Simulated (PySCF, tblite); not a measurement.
# C5H5NO: protonation

Wanted: protonation for C5H5NO (`Oc1cccnc1`).

Programs: tblite 0.8.0 and PySCF 2.14.0, with routines of our own; each step states its level. All values are computed. Atoms count from 0.

### 1 The starting structure

12 atoms, charge 0, multiplicity 1; geometry from: start built from the parent or by distance geometry.

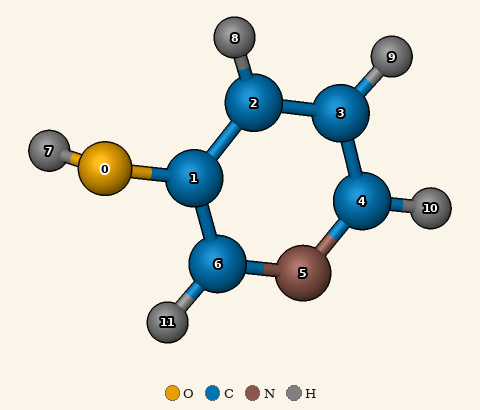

The starting geometry (oxygen amber, carbon blue, nitrogen brown, hydrogen grey).

### 2 Optimising the geometry with GFN2-xTB

Job settings and geometry (Å):

```
{"job": {"kind": "relax", "xc": "GFN2-xTB", "basis": "xTB"}, "charge": 0, "multiplicity": 1}
O      2.279900     0.455900    -0.499000
C      0.934900     0.103300    -0.275500
C     -0.001600     1.083200    -0.058600
C     -1.307500     0.726500     0.152800
C     -1.615800    -0.657200     0.226600
N     -0.691800    -1.590000     0.022600
C      0.601700    -1.246300    -0.214600
H      2.908800     0.498800     0.324200
H      0.273600     2.112700    -0.104200
H     -2.107400     1.445200     0.334600
H     -2.649600    -0.925100     0.397200
H      1.377100    -2.008300    -0.358100
```

The run is started by

```console
OMP_NUM_THREADS=1 python redox_run.py task.json out
```

The driver reads the jobs from task.json and runs them one after another.

The program printed:

```text
step      E/eV     max force
  0    -549.75889    2.622
  1    -549.96073    1.004
  2    -550.01029    0.857
  3    -550.05220    0.497
  4    -550.07422    0.374
  5    -550.08083    0.260
  6    -550.08668    0.188
  7    -550.08893    0.118
  8    -550.09004    0.088
  9    -550.09075    0.072
 10    -550.09145    0.102
 11    -550.09204    0.088
 12    -550.09267    0.085
 13    -550.09356    0.106
 14    -550.09505    0.145
 15    -550.09777    0.288
 16    -550.10196    0.496
 17    -550.11151    0.514
 18    -550.14260    0.734
 19    -550.11427    2.043
 20    -550.11867    2.283
 21    -550.17868    0.521
 22    -550.20883    0.387
 23    -550.23742    1.110
 24    -550.25723    0.668
 25    -550.29843    0.701
 26    -550.30933    0.294
 27    -550.32336    0.254
 28    -550.33038    0.295
 29    -550.33291    0.168
 30    -550.33600    0.177
 31    -550.33810    0.128
 32    -550.34039    0.116
 33    -550.34250    0.107
 34    -550.34414    0.103
 35    -550.34561    0.101
 36    -550.34694    0.086
 37    -550.34803    0.107
 38    -550.34875    0.077
 39    -550.34943    0.076
 40    -550.35020    0.094
 41    -550.35105    0.077
 42    -550.35165    0.055
 43    -550.35197    0.046
 44    -550.35218    0.038
 45    -550.35235    0.031
 46    -550.35249    0.025
 47    -550.35260    0.028
 48    -550.35273    0.039
 49    -550.35286    0.043
 50    -550.35298    0.033
 51    -550.35304    0.020
 52    -550.35308    0.018
 53    -550.35311    0.018
 54    -550.35315    0.020
 55    -550.35319    0.020
 56    -550.35322    0.018
 57    -550.35324    0.015
 58    -550.35326    0.008
```

Hardware: 1 thread of Arm Neoverse N1, shared host.

Relaxation path: (not every step is listed)

```
step  energy from step 0 (eV)  largest force (eV/Å)
   0                   0.0000                2.6224
   1                  -0.2018                1.0035
   2                  -0.2514                0.8571
   3                  -0.2933                0.4968
   4                  -0.3153                0.3736
   5                  -0.3219                0.2601
   6                  -0.3278                0.1880
   7                  -0.3300                0.1183
   8                  -0.3312                0.0875
  12                  -0.3338                0.0853
  16                  -0.3431                0.4964
  20                  -0.3598                2.2832
  24                  -0.4983                0.6684
  28                  -0.5715                0.2953
  32                  -0.5815                0.1157
  36                  -0.5881                0.0863
  40                  -0.5913                0.0939
  44                  -0.5933                0.0382
  48                  -0.5938                0.0391
  52                  -0.5942                0.0179
  53                  -0.5942                0.0185
  54                  -0.5943                0.0199
  55                  -0.5943                0.0196
  56                  -0.5943                0.0184
  57                  -0.5944                0.0150
  58                  -0.5944                0.0081
```

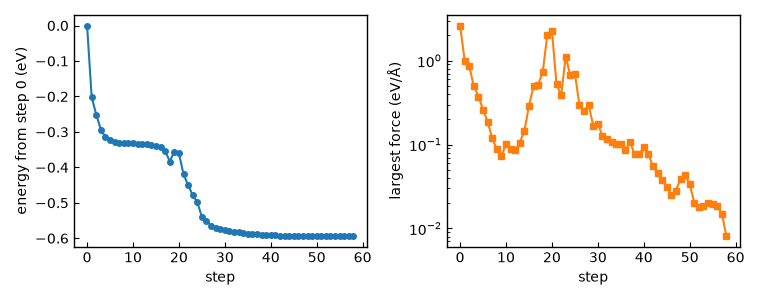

Energy and force, step by step.

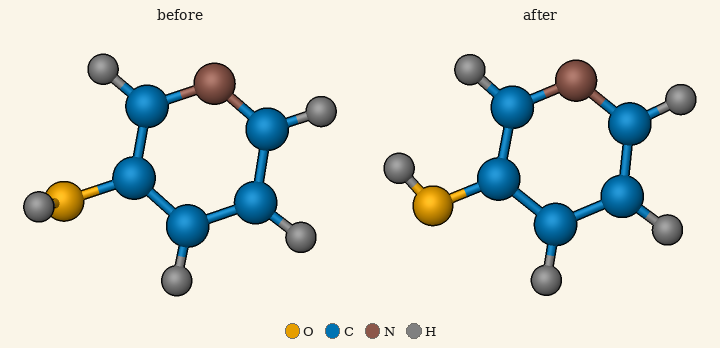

Before and after, at one scale.

Distances of close pairs at the start and the end, largest changes first:

```csv
bond,before (Å),after (Å),change (Å)
O0–H7,1.037,0.965,-0.072
O0–C1,1.408,1.357,-0.051
N5–C6,1.359,1.319,-0.040
C3–C4,1.420,1.388,-0.031
C1–C2,1.373,1.393,+0.021
C2–H8,1.067,1.079,+0.012
C2–C3,1.370,1.382,+0.012
C3–H9,1.091,1.079,-0.012
```

The end geometry stands in the next job.

### 3 Vibrational analysis with GFN2-xTB

Job settings and geometry (Å):

```
{"job": {"kind": "ir", "xc": "GFN2-xTB", "basis": "xTB"}, "charge": 0, "multiplicity": 1}
O      2.260609     0.645810    -0.246354
C      0.978756     0.222678    -0.109159
C     -0.042881     1.165025    -0.012269
C     -1.342978     0.716905     0.127403
C     -1.577151    -0.650830     0.167036
N     -0.612288    -1.548291     0.076193
C      0.629920    -1.125381    -0.059014
H      2.854299    -0.113123    -0.301586
H      0.201387     2.215388    -0.045797
H     -2.159617     1.417503     0.205704
H     -2.576187    -1.049401     0.276402
H      1.388528    -1.897654    -0.130615
```

The program printed:

```text
mode    cm-1     km/mol
  1     208.3      0.45
  2     372.7     28.80
  3     374.7     13.10
  4     443.6    118.39
  5     484.3     32.51
  6     516.2      5.25
  7     602.9      2.65
  8     683.1      2.94
  9     786.5     26.31
 10     841.1     13.68
 11     884.0      0.02
 12     902.4      1.86
 13     922.8      0.70
 14    1004.9     10.07
 15    1087.7      3.00
 16    1121.6      7.14
 17    1147.5    139.84
 18    1194.1      6.35
 19    1267.7     36.95
 20    1272.8    122.88
 21    1304.9     36.30
 22    1423.7    159.64
 23    1460.1     45.06
 24    1573.5     11.45
 25    1583.1     43.91
 26    3026.4     44.38
 27    3069.9     21.73
 28    3091.7     25.91
 29    3103.6     26.77
 30    3512.4     26.10
ZPE 234.875  H(298)-E 251.891  G(298)-E 158.665 kJ/mol  S 312.68 J/(mol K)
```

Which atoms move in the most intense modes:

```csv
cm⁻¹,km/mol,atoms
444,118.4,H7 77 %
1148,139.8,"H7 57 %, H8 17 %"
1268,37.0,"H11 41 %, H10 22 %"
1273,122.9,"C1 33 %, H9 14 %, O0 12 %, C2 11 %"
1424,159.6,"C1 27 %, N5 20 %, C6 10 %"
1460,45.1,"C3 21 %, C1 19 %, C4 12 %"
1583,43.9,"C2 27 %, C6 22 %, C3 20 %, N5 13 %"
3026,44.4,H11 93 %
```

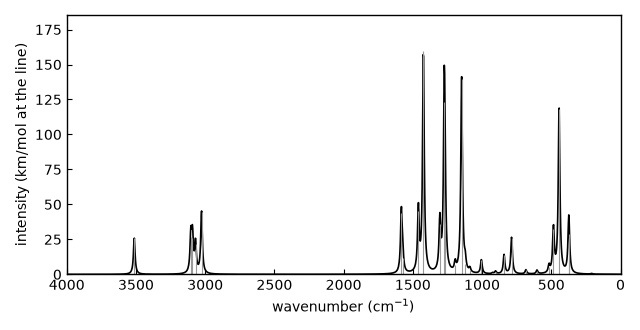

The infrared spectrum from these modes, unscaled. Lines are broadened to a width of 14 cm⁻¹ (Lorentzian).

### 4 Geometry optimisation at PBE0-D3(BJ)/def2-SVP

The job, as its differences from that of step 3:

```diff
@@ -1,2 +1,2 @@
-{"job": {"kind": "ir", "xc": "GFN2-xTB", "basis": "xTB"}, "charge": 0, "multiplicity": 1}
+{"job": {"xc": "PBE0", "basis": "def2-SVP", "d3": "d3bj", "grid": 1, "kind": "geom"}, "charge": 0, "multiplicity": 1}
 O      2.260609     0.645810    -0.246354
```

The program printed:

```text
step   0  E = -322.91092181  max force = 0.012774
step   1  E = -322.91201150  max force = 0.001704
step   2  E = -322.91202461  max force = 0.000294
optimisation converged
```

Run time: 25 s. Hardware: 1 thread of Arm Neoverse N1, shared host.

Relaxation path:

| step | energy from step 0 (eV) | largest force component (eV/Å) |
| --- | --- | --- |
| 0 | 0.0000 | 0.6569 |
| 1 | -0.0297 | 0.0876 |
| 2 | -0.0300 | 0.0151 |

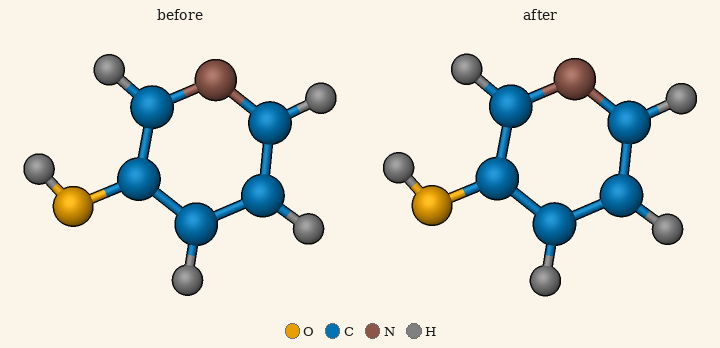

The geometry before (left) and after (right).

Distances of close pairs at the start and the end, largest changes first:

```csv
bond,before (Å),after (Å),change (Å)
C6–H11,1.085,1.100,+0.015
C4–H10,1.081,1.095,+0.014
C3–H9,1.079,1.092,+0.014
C2–H8,1.079,1.092,+0.013
O0–C1,1.357,1.346,-0.011
C4–N5,1.321,1.329,+0.008
C1–C6,1.393,1.402,+0.008
C3–C4,1.388,1.396,+0.008
```

The end geometry stands in the next job.

```csv
at the end point,value
point group (found at 0.08 Å tolerance),Cs
"rotational constants (GHz, main isotopes)","5.850, 2.704, 1.849"
dipole moment (D),1.39
```

### 5 Single point (C₅H₅NO): PBE0-D3(BJ)/def2-TZVP

Geometry: PBE0-D3(BJ)/def2-SVP.

Job settings and geometry (Å):

```
{"job": {"kind": "sp", "xc": "PBE0", "basis": "def2-TZVP", "d3": "d3bj", "grid": 2}, "charge": 0, "multiplicity": 1}
O      2.263299     0.635147    -0.207146
C      0.988209     0.218828    -0.093651
C     -0.032373     1.168849    -0.016256
C     -1.341972     0.720731     0.104634
C     -1.590015    -0.652794     0.143747
N     -0.620050    -1.558591     0.067427
C      0.631284    -1.135746    -0.048669
H      2.845955    -0.131414    -0.251239
H      0.218671     2.231111    -0.050960
H     -2.168184     1.432312     0.169878
H     -2.613271    -1.031528     0.241211
H      1.416102    -1.903969    -0.111915
```

The program printed:

```text
coarse grid: 10680 points
cycle   1  E = -323.2123710054  dE =  1.294e+00  |g| = 5.961e-01  |ddm| = 2.997e+00
cycle   2  E = -323.1573887661  dE =  5.498e-02  |g| = 8.290e-01  |ddm| = 1.544e+00
cycle   3  E = -323.2796924511  dE = -1.223e-01  |g| = 9.733e-02  |ddm| = 9.405e-01
cycle   4  E = -323.2814412908  dE = -1.749e-03  |g| = 3.900e-02  |ddm| = 9.876e-02
cycle   5  E = -323.2817776525  dE = -3.364e-04  |g| = 1.003e-02  |ddm| = 3.261e-02
cycle   6  E = -323.2817953101  dE = -1.766e-05  |g| = 5.885e-03  |ddm| = 1.634e-02
cycle   7  E = -323.2818038502  dE = -8.540e-06  |g| = 9.094e-04  |ddm| = 6.013e-03
final grid: 105104 points
cycle   8  E = -323.2662873206  dE = -5.879e-05  |g| = 8.502e-03  |ddm| = 8.230e-02
cycle   9  E = -323.2662697577  dE =  1.756e-05  |g| = 1.256e-02  |ddm| = 2.061e-02
cycle  10  E = -323.2663019027  dE = -3.215e-05  |g| = 1.618e-03  |ddm| = 1.235e-02
cycle  11  E = -323.2663024452  dE = -5.426e-07  |g| = 5.313e-04  |ddm| = 1.718e-03
cycle  12  E = -323.2663025073  dE = -6.206e-08  |g| = 2.026e-04  |ddm| = 5.626e-04
cycle  13  E = -323.2663025166  dE = -9.323e-09  |g| = 4.088e-05  |ddm| = 2.564e-04
converged SCF energy = -323.2663025166
```

Wall time 21 s (1 thread of Arm Neoverse N1, shared host); peak memory 0.69 GiB.

### 6 Relaxing the molecule with GFN2-xTB

This step treats C₅H₆NO+, `Oc1ccc[nH+]c1`.

Job settings and geometry (Å):

```
{"job": {"kind": "relax", "xc": "GFN2-xTB", "basis": "xTB"}, "charge": 1, "multiplicity": 1}
O      2.279500     0.629000    -0.212400
C      0.977500     0.227500    -0.116700
C     -0.014900     1.161200    -0.013100
C     -1.344500     0.735400     0.084000
C     -1.593200    -0.656600     0.155100
N     -0.631000    -1.560300     0.058600
C      0.631700    -1.129900    -0.059700
H      2.857400    -0.122400    -0.246200
H      0.227700     2.224300    -0.052200
H     -2.177500     1.429600     0.175200
H     -2.620200    -1.035500     0.234300
H      1.407600    -1.910700    -0.112000
H     -0.789200    -1.816300     1.078500
```

The program printed:

```text
step      E/eV     max force
  0    -551.15526    3.909
  1    -551.49949    2.352
  2    -551.67355    2.143
  3    -552.08224    2.715
  4    -552.24272    1.355
  5    -552.45416    1.132
  6    -552.55926    1.266
  7    -552.63457    1.076
  8    -552.71856    1.164
  9    -552.77725    0.712
 10    -552.84013    0.604
 11    -552.86774    0.628
 12    -552.90679    0.549
 13    -552.92315    0.374
 14    -552.93297    0.223
 15    -552.93945    0.363
 16    -552.94642    0.296
 17    -552.95278    0.302
 18    -552.95741    0.229
 19    -552.96096    0.148
 20    -552.96404    0.178
 21    -552.96602    0.112
 22    -552.96730    0.102
 23    -552.96847    0.086
 24    -552.96947    0.093
 25    -552.97009    0.052
 26    -552.97043    0.049
 27    -552.97074    0.047
 28    -552.97112    0.064
 29    -552.97149    0.059
 30    -552.97177    0.059
 31    -552.97198    0.047
 32    -552.97216    0.035
 33    -552.97230    0.027
 34    -552.97239    0.034
 35    -552.97247    0.033
 36    -552.97255    0.025
 37    -552.97261    0.019
 38    -552.97265    0.017
 39    -552.97267    0.018
 40    -552.97270    0.023
 41    -552.97275    0.024
 42    -552.97279    0.018
 43    -552.97283    0.013
 44    -552.97285    0.019
 45    -552.97286    0.021
 46    -552.97288    0.015
 47    -552.97289    0.009
```

Step by step: (not every step is listed)

| step | energy from step 0 (eV) | largest force (eV/Å) |
| --- | --- | --- |
| 0 | 0.0000 | 3.9088 |
| 1 | -0.3442 | 2.3518 |
| 2 | -0.5183 | 2.1431 |
| 3 | -0.9270 | 2.7155 |
| 4 | -1.0875 | 1.3551 |
| 5 | -1.2989 | 1.1319 |
| 6 | -1.4040 | 1.2665 |
| 7 | -1.4793 | 1.0757 |
| 8 | -1.5633 | 1.1642 |
| 11 | -1.7125 | 0.6282 |
| 14 | -1.7777 | 0.2227 |
| 17 | -1.7975 | 0.3015 |
| 20 | -1.8088 | 0.1777 |
| 23 | -1.8132 | 0.0858 |
| 26 | -1.8152 | 0.0490 |
| 29 | -1.8162 | 0.0591 |
| 32 | -1.8169 | 0.0350 |
| 35 | -1.8172 | 0.0328 |
| 38 | -1.8174 | 0.0175 |
| 41 | -1.8175 | 0.0241 |
| 42 | -1.8175 | 0.0182 |
| 43 | -1.8176 | 0.0132 |
| 44 | -1.8176 | 0.0186 |
| 45 | -1.8176 | 0.0211 |
| 46 | -1.8176 | 0.0150 |
| 47 | -1.8176 | 0.0090 |

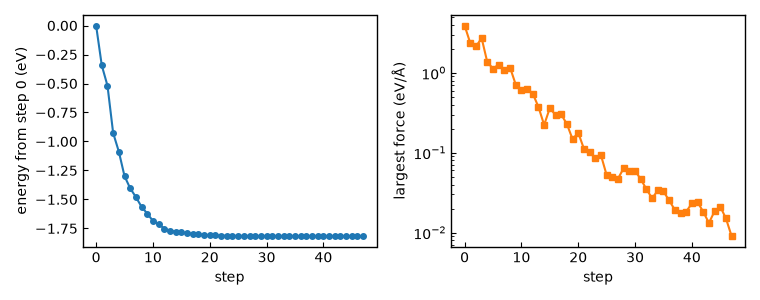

Energy and largest force along the relaxation.

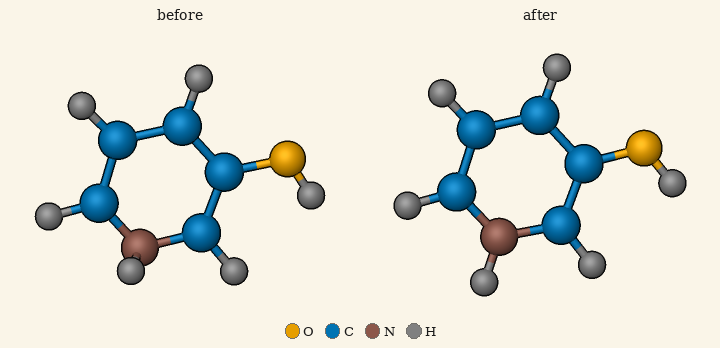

Before and after, at one scale.

Distances of close pairs at the start and the end, largest changes first:

```
  bond  before (Å)  after (Å)  change (Å)
 O0–C1       1.366      1.318      -0.048
N5–H12       1.063      1.018      -0.045
 C1–C2       1.367      1.409      +0.043
 C3–C4       1.416      1.387      -0.029
C6–H11       1.102      1.081      -0.021
 C2–C3       1.399      1.379      -0.020
 O0–H7       0.949      0.968      +0.020
C4–H10       1.098      1.079      -0.019
```

The end geometry stands in the next job.

### 7 Infrared spectrum with GFN2-xTB

Job settings and geometry (Å):

```
{"job": {"kind": "ir", "xc": "GFN2-xTB", "basis": "xTB"}, "charge": 1, "multiplicity": 1}
O      2.239125     0.655722    -0.276610
C      1.004555     0.234307    -0.088460
C     -0.036299     1.184527    -0.094557
C     -1.341060     0.780081     0.097599
C     -1.620347    -0.563886     0.295244
N     -0.621770    -1.444710     0.298875
C      0.658499    -1.103096     0.118540
H      2.912880    -0.039480    -0.260403
H      0.220641     2.221301    -0.249769
H     -2.143850     1.499742     0.096113
H     -2.623325    -0.930056     0.449634
H      1.399230    -1.889978     0.141415
H     -0.837412    -2.429190     0.445912
```

The program printed:

```text
mode    cm-1     km/mol
  1     208.6      0.12
  2     361.2      0.52
  3     391.0      8.50
  4     483.8      9.49
  5     509.5    200.69
  6     511.1      0.91
  7     592.9      0.08
  8     646.3     16.46
  9     770.2    145.73
 10     839.5      3.25
 11     842.6      9.99
 12     844.2      2.25
 13     905.2      3.75
 14     939.7      0.11
 15     992.9      0.30
 16    1072.3      3.77
 17    1099.1     66.02
 18    1124.6    156.44
 19    1168.9      3.76
 20    1227.6     17.80
 21    1264.1      3.04
 22    1322.4     99.22
 23    1366.3     47.86
 24    1423.7     15.06
 25    1482.1    270.62
 26    1542.9     32.40
 27    1583.2    119.15
 28    3086.6      5.77
 29    3107.2      3.15
 30    3109.8     21.83
 31    3122.6     18.13
 32    3323.3    110.41
 33    3459.4    101.43
ZPE 267.515  H(298)-E 284.706  G(298)-E 191.167 kJ/mol  S 313.73 J/(mol K)
```

The strongest bands and the atoms that carry them (share of the mass-weighted mode):

| cm⁻¹ | km/mol | atoms |
| --- | --- | --- |
| 510 | 200.7 | H7 88 % |
| 770 | 145.7 | H12 29 %, C1 19 %, H10 15 % |
| 1125 | 156.4 | H7 39 %, H8 26 %, H11 12 % |
| 1322 | 99.2 | C1 23 %, H12 23 %, C6 16 %, O0 15 % |
| 1482 | 270.6 | C1 29 %, C3 22 % |
| 1583 | 119.2 | C2 26 %, N5 19 %, C6 16 %, C3 15 % |
| 3323 | 110.4 | H12 93 % |
| 3459 | 101.4 | H7 94 % |

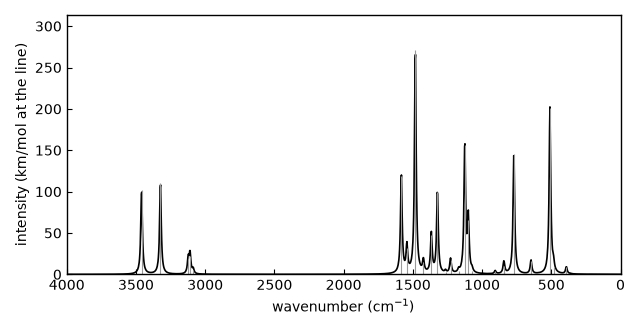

The infrared spectrum from these modes, unscaled. Lines are broadened to a width of 14 cm⁻¹ (Lorentzian).

### 8 Optimising the geometry at PBE0-D3(BJ)/def2-SVP

This step treats C₅H₆NO+, `Oc1ccc[nH+]c1`.

The job, as its differences from that of step 7:

```diff
@@ -1,2 +1,2 @@
-{"job": {"kind": "ir", "xc": "GFN2-xTB", "basis": "xTB"}, "charge": 1, "multiplicity": 1}
+{"job": {"xc": "PBE0", "basis": "def2-SVP", "d3": "d3bj", "grid": 1, "kind": "geom"}, "charge": 1, "multiplicity": 1}
 O      2.239125     0.655722    -0.276610
```

The program printed:

```text
step   0  E = -323.28332481  max force = 0.009460
step   1  E = -323.28416659  max force = 0.001793
step   2  E = -323.28417935  max force = 0.000099
optimisation converged
```

Wall time 28 s (1 thread of Arm Neoverse N1, shared host).

Step by step:

| step | energy from step 0 (eV) | largest force component (eV/Å) |
| --- | --- | --- |
| 0 | 0.0000 | 0.4865 |
| 1 | -0.0229 | 0.0922 |
| 2 | -0.0233 | 0.0051 |

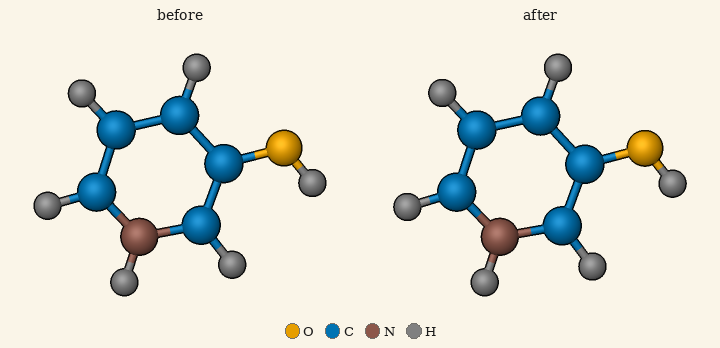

Before and after, at one scale.

Distances of close pairs at the start and the end, largest changes first:

```csv
bond,before (Å),after (Å),change (Å)
C2–H8,1.079,1.093,+0.014
C3–H9,1.078,1.091,+0.013
C4–H10,1.079,1.091,+0.012
C6–H11,1.081,1.092,+0.011
N5–C6,1.337,1.346,+0.009
C4–N5,1.332,1.338,+0.007
C2–C3,1.379,1.386,+0.006
O0–C1,1.318,1.320,+0.002
```

The end geometry stands in the next job.

```
                         at the end point                value
  point group (found at 0.08 Å tolerance)                   Cs
rotational constants (GHz, main isotopes)  5.675, 2.643, 1.803
```

### 9 Single point (C5H6NO+, Oc1ccc[nH+]c1): PBE0-D3(BJ)/def2-TZVP

Geometry: PBE0-D3(BJ)/def2-SVP.

Job settings and geometry (Å):

```
{"job": {"kind": "sp", "xc": "PBE0", "basis": "def2-TZVP", "d3": "d3bj", "grid": 2}, "charge": 1, "multiplicity": 1}
O      2.245976     0.656862    -0.287426
C      1.012330     0.228521    -0.093097
C     -0.025611     1.181558    -0.095750
C     -1.339685     0.788239     0.102031
C     -1.631589    -0.554611     0.304417
N     -0.623204    -1.434642     0.302216
C      0.669010    -1.107668     0.115154
H      2.905755    -0.049078    -0.273018
H      0.236402     2.230217    -0.257358
H     -2.149505     1.519534     0.100803
H     -2.637395    -0.944048     0.466548
H      1.395420    -1.922260     0.136626
H     -0.842615    -2.419558     0.451598
```

The program printed:

```text
coarse grid: 11304 points
cycle   1  E = -323.5757621589  dE =  1.647e+00  |g| = 6.126e-01  |ddm| = 3.011e+00
cycle   2  E = -323.4180262076  dE =  1.577e-01  |g| = 1.065e+00  |ddm| = 2.057e+00
cycle   3  E = -323.6501450347  dE = -2.321e-01  |g| = 1.072e-01  |ddm| = 1.384e+00
cycle   4  E = -323.6520501537  dE = -1.905e-03  |g| = 6.003e-02  |ddm| = 1.092e-01
cycle   5  E = -323.6528463997  dE = -7.962e-04  |g| = 1.419e-02  |ddm| = 4.514e-02
cycle   6  E = -323.6528901669  dE = -4.377e-05  |g| = 5.201e-03  |ddm| = 1.332e-02
cycle   7  E = -323.6528961839  dE = -6.017e-06  |g| = 1.153e-03  |ddm| = 4.022e-03
final grid: 110472 points
cycle   8  E = -323.6359359120  dE = -6.245e-05  |g| = 8.479e-03  |ddm| = 8.405e-02
cycle   9  E = -323.6359203737  dE =  1.554e-05  |g| = 1.226e-02  |ddm| = 1.401e-02
cycle  10  E = -323.6359502138  dE = -2.984e-05  |g| = 1.428e-03  |ddm| = 9.929e-03
cycle  11  E = -323.6359505867  dE = -3.728e-07  |g| = 4.044e-04  |ddm| = 1.625e-03
cycle  12  E = -323.6359506205  dE = -3.378e-08  |g| = 1.746e-04  |ddm| = 4.110e-04
cycle  13  E = -323.6359506283  dE = -7.813e-09  |g| = 4.904e-05  |ddm| = 1.439e-04
converged SCF energy = -323.6359506283
```

Wall time 24 s (1 thread of Arm Neoverse N1, shared host); peak memory 0.72 GiB.

(Part 1 of 4 ends here.)
